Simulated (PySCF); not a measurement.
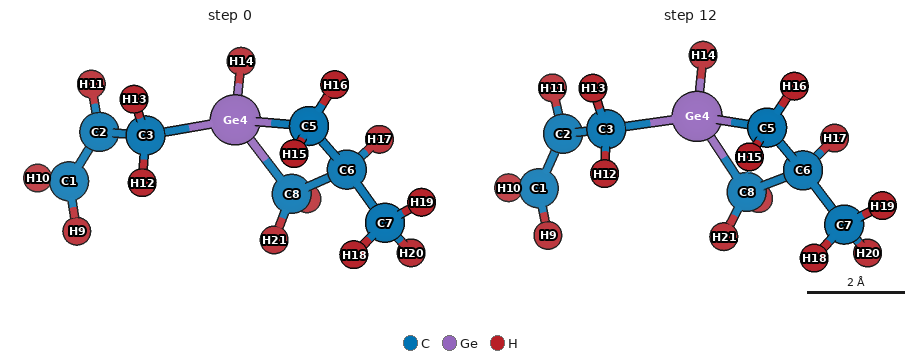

The structure of C₇H₁₄Ge before (left) and after (right) a relaxation, at one scale.

Style: ball-and-stick. Shown from a free direction.

The start comes from GFN2-xTB. Its atoms were then displaced at random by about 0.01 Å.

All numbers below come from PBE0-D3(BJ)/def2-SVP geometry optimisation, gas phase in PySCF 2.14.0, density-fitted response routines. 

### Summarise the run.

The atom that moves furthest after the best rigid fit is an H atom (0.31 Å). By element the largest moves are H 0.31 Å, C 0.25 Å, Ge 0.11 Å. Among the contacts that change: C–Ge 2.030 → 1.977 Å, Ge–H 1.506 → 1.545 Å, C–H 1.056 → 1.093 Å, C–Ge 2.008 → 1.972 Å. Among the angles between lasting bonds that change: C–C–H 113.2° → 116.3°, C–C–H 124.4° → 121.4°, Ge–C–H 112.3° → 109.4°. After 12 geometry steps the energy has fallen by 0.213 eV. Cost: 8.7 min on 1 thread of Arm Neoverse N1, with other jobs on the host.
